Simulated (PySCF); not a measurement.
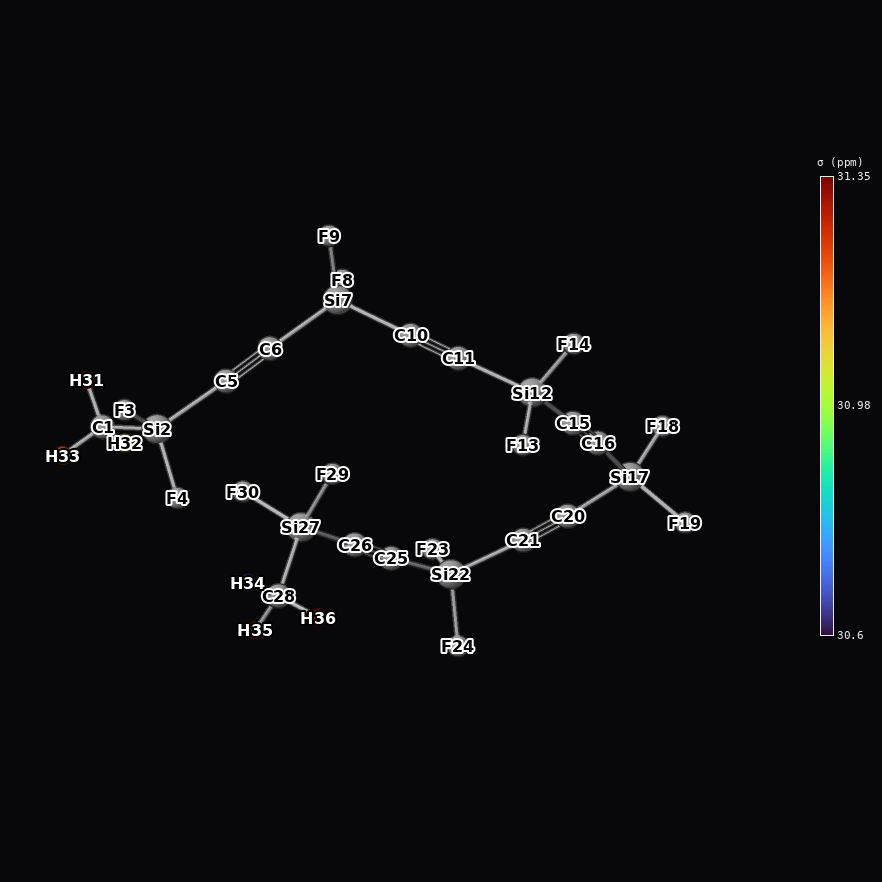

Atoms are coloured by their isotropic NMR shieldings (H only, the others grey). The geometry was computed by an optimisation with GFN2-xTB. No frequency run is at hand to confirm it as a minimum. Properties computed with GIAO KT3/pcSseg-1 NMR shielding, non-relativistic, gas phase (PySCF 2.14.0).

Give the isotropic NMR shieldings of the H atoms atom by atom.

```json
{"atom": "H31", "σ (ppm)": "31.29"}
{"atom": "H32", "σ (ppm)": "31.05"}
{"atom": "H33", "σ (ppm)": "31.20"}
{"atom": "H34", "σ (ppm)": "30.63"}
{"atom": "H35", "σ (ppm)": "31.32"}
{"atom": "H36", "σ (ppm)": "31.34"}
```

The geometry is semi-empirical. Around Si such bond lengths and angles can be off by a tenth of an ångström or more and by several degrees, and values that hang on the shape move with them.

Run time: the KT3/pcSseg-1 NMR shielding run behind this (36 atoms in its input) needed 61 s (wall time) on 2 threads of Arm Neoverse N1, with a peak memory of 1.1 GiB. The host was shared with other jobs.
